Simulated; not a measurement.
The neutral carbon atom; electrons: [He] 2s2 2p2 (high spin). Theory: non-relativistic Kohn-Sham, LDA (Slater exchange, Perdew-Wang correlation), spin-polarised, spherical densities, point nucleus (computed with the in-house radial solver).

```
Z 6
configuration [He] 2s2 2p2
relativity non-relativistic
functional lda,pw
spin polarised
nucleus point
```

Wanted: the radial probability densities P² of 1s up and 2s up.

1s up: outer maximum at 0.175 bohr, ⟨r⟩ = 0.273 bohr, 0 nodes, eigenvalue −270.5 eV; 2s up: outer maximum at 1.21 bohr, ⟨r⟩ = 1.57 bohr, 1 node, eigenvalue −14.4 eV.

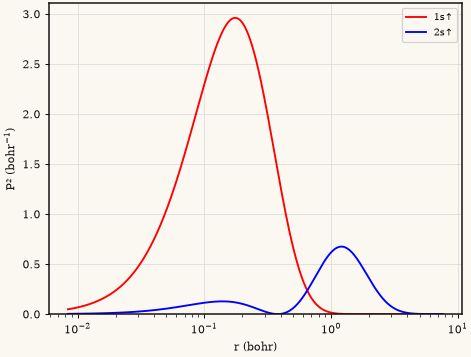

The run behind this needed 0.07 s of wall time on one thread (processor not recorded).
